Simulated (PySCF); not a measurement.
# C3O2 (Carbon suboxide): the cost of one run

The runs use PySCF 2.14.0, with density-fitted response routines of our own; the level of theory stands in each step. All values are computed, except where a source is named. Atoms are numbered from 0 throughout.

### Step 1. The starting structure

5 atoms, charge 0, multiplicity 1; geometry from: MMFF94s. The atoms were then displaced at random by about 0.03 Å, so the start is not that level's minimum.

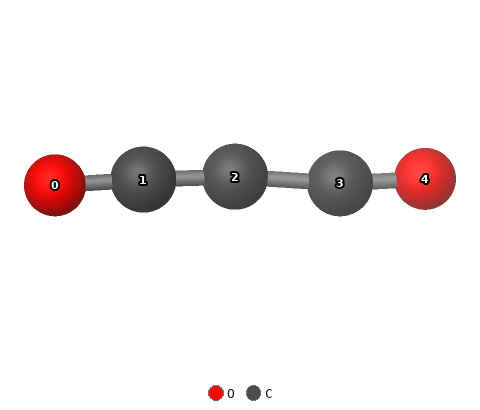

The starting geometry (oxygen red, carbon dark grey), atoms numbered.

### Step 2. Optimising the geometry at PBE0-D3(BJ)/def2-SVP

What the job is given:

```
{"job": {"xc": "PBE0", "basis": "def2-SVP", "d3": "d3bj", "grid": 1, "shake": 0.03, "kind": "geom"}, "charge": 0, "multiplicity": 1}
O     -2.026300    -0.268130     1.150920
C     -1.070500    -0.110200     0.580780
C     -0.060600    -0.006960    -0.000180
C      1.153160     0.103390    -0.546280
O      2.079090     0.171420    -1.118490
```

Run with:

```bash
> OMP_NUM_THREADS=1 python probes_run.py task.json out
```

The driver reads the jobs from task.json and runs them one after another.

**Question.** How long does this first job take on 1 thread of Arm Neoverse V2, shared host, and how much memory does it need?

About 11 s, with a peak of 0.29 GiB.
